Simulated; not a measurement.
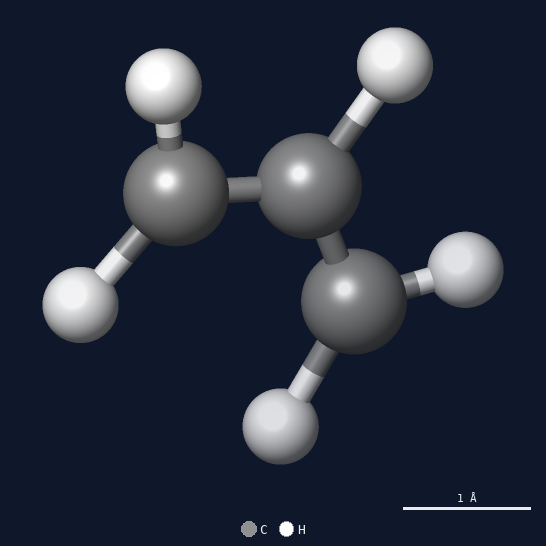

The picture shows the input geometry.

Input:

```yaml
crystal:
  periodic: [false, false, false]
  atoms:
    - {symbol: C, position_ang: [-0.351128, 0.665055, -0.511061]}
    - {symbol: C, position_ang: [0.236138, 0.221363, 0.273352]}
    - {symbol: C, position_ang: [0.152593, -0.851020, 0.281518]}
    - {symbol: H, position_ang: [-1.030689, 0.151331, -1.310752]}
    - {symbol: H, position_ang: [-0.146754, 1.547996, -0.347785]}
    - {symbol: H, position_ang: [0.897174, 0.840841, 1.038203]}
    - {symbol: H, position_ang: [-0.464583, -1.552827, -0.419756]}
    - {symbol: H, position_ang: [0.707249, -1.022739, 0.996280]}
basis:
  gaussian: {orbitals: def2-SVPD}
total_charge: -1
hamiltonian: {xc: pbe, dispersion: d4}
relax: {f_tol: 0.03, max_steps: 250}
```

Command:

```sh
dft run in.yaml --threads 2 --pin off --events-out ev --progress --plain --max-ram 4352MiB
```

Result (its end):

```
827 factors; their error is unknown
mean field -3184.39749597 eV, -117.0244495146 hartree, gradient 1.8e-5 eV, S^2 0.000000; 1 other end points of the search recorded, 0 dependent functions left out
the calculation of the forces begins
reference -3184.39753264 eV, -117.0244508623 hartree; 12, 12 occupied and 88, 88 virtual orbitals, 827 factors
Total energy: -3184.53142501 eV, -117.0293713162 hartree
Atom 0 at    -0.457539     1.006063    -0.677114 Å, force     0.003095     0.007573     0.004555 eV/Å
Atom 1 at     0.222357     0.206962     0.254687 Å, force     0.000666     0.000867     0.000521 eV/Å
Atom 2 at     0.271666    -1.179898     0.462600 Å, force     0.006015     0.001125     0.007285 eV/Å
Atom 3 at    -1.116256     0.571715    -1.449358 Å, force    -0.002880     0.001919    -0.004712 eV/Å
Atom 4 at    -0.355656     2.102738    -0.663458 Å, force    -0.003898    -0.002725    -0.005214 eV/Å
Atom 5 at     0.846394     0.788388     0.970608 Å, force     0.001483     0.001665     0.002135 eV/Å
Atom 6 at    -0.294790    -1.886255    -0.169136 Å, force    -0.001314    -0.005940    -0.000305 eV/Å
Atom 7 at     0.883824    -1.609713     1.271171 Å, force    -0.003168    -0.004484    -0.004264 eV/Å
Dipole moment:     0.061451     0.057883     0.071744 e Å
```

The run behind this (8 atoms in its input) took 5 s of wall time on 2 threads of Intel Xeon 6975P-C. The host was shared, so the time is rough. The program was a development build.
